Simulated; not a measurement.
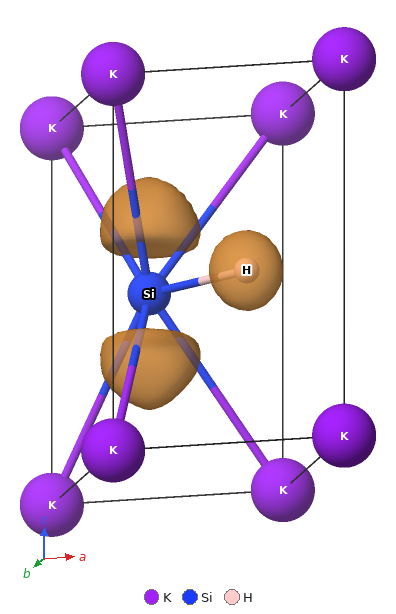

Figure. KSiH. Isosurface of the ELF at 0.85 (orange), seen at an oblique angle. Core shells and regions of very low density are left out. Sticks mark near contacts.

Space group P-6m2; a structure generated by program, which may or may not match a known phase.

These are results of an electronic-structure code, DFT PBE, scalar-relativistic, plane waves, PAW, not measurements.

Question: Where are the electrons localised?

Answer: At this value the surface marks out one region around a hydrogen nucleus and two regions wrapped around Si (the valence shell of each), counted in one cell of 3 atoms. Any copies at cell faces, edges or corners count once.

Values along some short contacts:
Si–H (2.00 Å): the ELF climbs to about 1 towards the hydrogen, as it does in any bond to H. K–Si (3.44 Å): the ELF peaks at about 0.90 in the valence shell of Si, 1.0 Å from its nucleus, and drops to about 0.05 between the two atoms.

Run time: the PBE cell relaxation behind this (3 atoms in its input) needed 2.4 min of wall time on one thread of Intel Xeon at 2.7 GHz, with a peak memory of 0.46 GiB. The host was shared, so the time is rough. The program was a development build.
